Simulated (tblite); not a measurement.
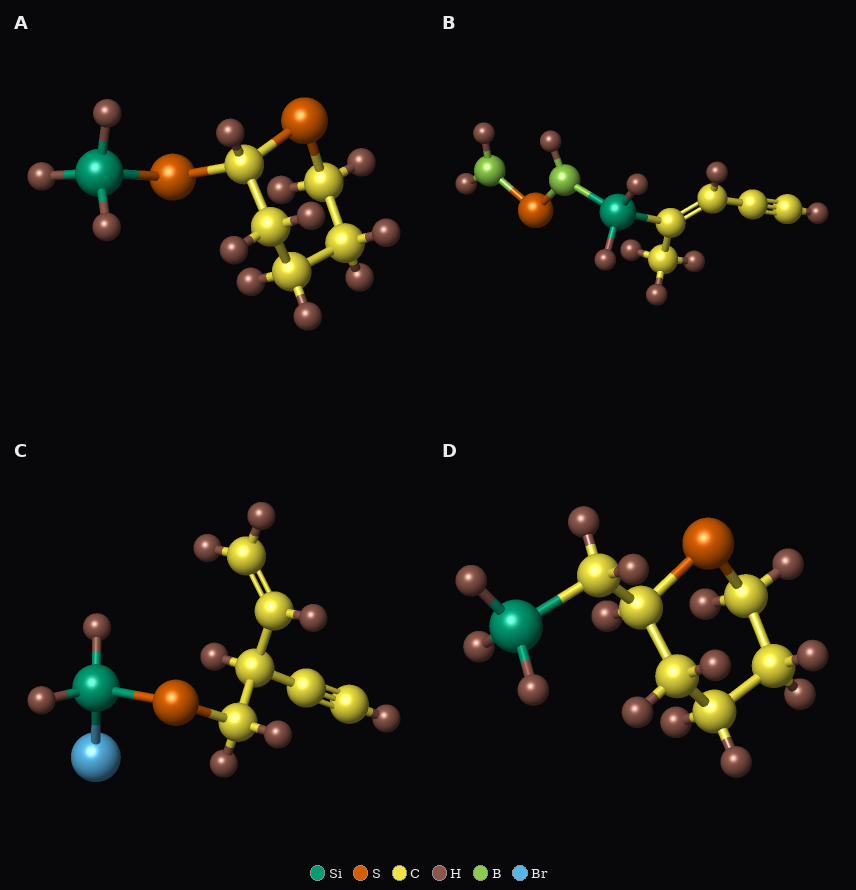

Figure made from data computed with tblite.

```xyz
20
charge 0, multiplicity 1
Si    3.3920   -0.2316   -0.0747
S     1.6018    0.9322   -0.1393
C     0.4507   -0.2415   -0.9867
C    -0.2714   -1.1339    0.0082
C    -1.1397   -0.3409    0.9820
C    -2.2395    0.4383    0.2649
C    -1.6606    1.4608   -0.6969
S    -0.7278    0.6513   -2.0308
H     3.6737   -0.6713   -1.4357
H     3.1675   -1.3842    0.7941
H     4.3633    0.6981    0.4669
H     1.0494   -0.8310   -1.6817
H    -0.8917   -1.8361   -0.5563
H     0.4714   -1.7092    0.5677
H    -0.5059    0.3577    1.5329
H    -1.5896   -1.0293    1.6997
H    -2.8824   -0.2512   -0.2872
H    -2.8539    0.9597    1.0031
H    -2.4423    2.0342   -1.1921
H    -0.9702    2.1386   -0.1937
```

> Which panel shows the molecule in this file?

A. The file holds C5H12S2Si, `[SiH3]S[C@H]1CCCCS1`.

Cost: 4 timed runs behind this (inputs of 18 to 22 atoms) took 1.6 to 1.8 s of wall time each, on one thread of Arm Neoverse N1. The hosts were shared with other jobs.
